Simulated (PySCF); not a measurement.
**Two runs on AlH3**

System: AlH3.
Method of the first run: RKS PBE-D4/def2-TZVPP, density fitting (PySCF 2.14.0).

The geometry comes from this level: PBE0-D4/def2-TZVP. Text and figures count atoms from 1; the logs count them from 0 in places.

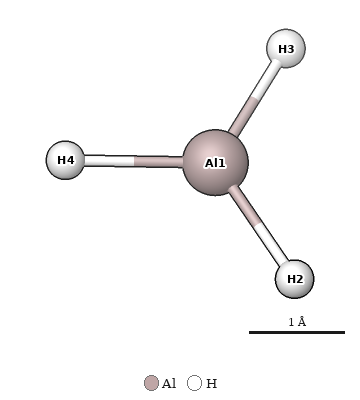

Fig. 1: The input geometry (ball-and-stick view, seen at a tilt; atoms are numbered from 1 in the order of the input). Sticks mark near contacts. Bond lengths as drawn: Al–H 1.59 Å.

### Input file, the first run
```python
import json, numpy as np
from pyscf import gto, scf, dft, mp, cc
EV, BOHR = 27.211386245988, 0.529177210903
mol = gto.M(atom="""
Al -0.893276 -0.212538 -1.570453
H -0.753970 -1.753471 -1.918449
H -2.328344 0.421392 -1.338852
H 0.402459 0.694368 -1.453882
""", basis="def2-tzvpp", charge=0, spin=0, max_memory=8670, verbose=0)
def mean_field(mol, dm=None):
    mf = dft.RKS(mol, xc="pbe").density_fit()
    mf.conv_tol = 1e-9; mf.grids.level = 4
    mf.kernel(dm0=dm)
    if not mf.converged: mf = mf.newton().run(mf.mo_coeff, mf.mo_occ)
    assert mf.converged
    return mf
def d4(mol):
    from pyscf.dispersion.dftd4 import DFTD4Dispersion
    real = gto.M(atom=[(mol.atom_pure_symbol(i), mol.atom_coord(i)) for i in range(4)], unit='B', charge=mol.charge, spin=None, basis='def2-svp', verbose=0)
    r = DFTD4Dispersion(real, xc="pbe", atm=True).get_dispersion(grad=True); return r["energy"], r["gradient"]
def energy_and_gradient(mol, dm=None):
    mf = mean_field(mol, dm); e, g = d4(mol)
    return mf, (mf.e_tot + e) * EV, (mf.nuc_grad_method().kernel()[:4] + g) * EV / BOHR
out = {}
mf = mean_field(mol); e = d4(mol)[0]
out.update(energy=(mf.e_tot + e) * EV, converged=True, dispersion=e * EV)
out['s2'] = mf.spin_square()[0]; out['nelec'] = mol.nelec
print(f"Total energy {out['energy']:.6f} eV, <S^2> {out['s2']:.4f}")
json.dump(out, open("out.json", "w"), default=float)
```

Command:
```bash
OMP_NUM_THREADS=4 python run.py
```

Hardware: 4 threads of Arm Neoverse V1, 23 GiB of memory available, shared host.

### Output (the first run)
```
Total energy -6640.998236 eV, <S^2> 0.0000
```

The input of the second run differs as follows (lines with − go, lines with + come):
```diff
-    mf = dft.RKS(mol, xc="pbe").density_fit()
+    mf = dft.RKS(mol, xc="pbe0").density_fit()
-    r = DFTD4Dispersion(real, xc="pbe", atm=True).get_dispersion(grad=True); return r["energy"], r["gradient"]
+    r = DFTD4Dispersion(real, xc="pbe0", atm=True).get_dispersion(grad=True); return r["energy"], r["gradient"]
```

Predict how the results change.

The total energies belong to different models, so their difference says nothing on which is more stable or more accurate. The functional changes from PBE to PBE0.

### Output (the second run)
```
Total energy -6641.757421 eV, <S^2> 0.0000
```

### The two runs side by side

| quantity | the first run | the second run |
| --- | --- | --- |
| outcome | converged | converged |
| total energy (hartree) | −244.052184 | −244.080083 |
| basis functions | 84 | 84 |
| wall time (shared host) | 1.7 s | 1.5 s |
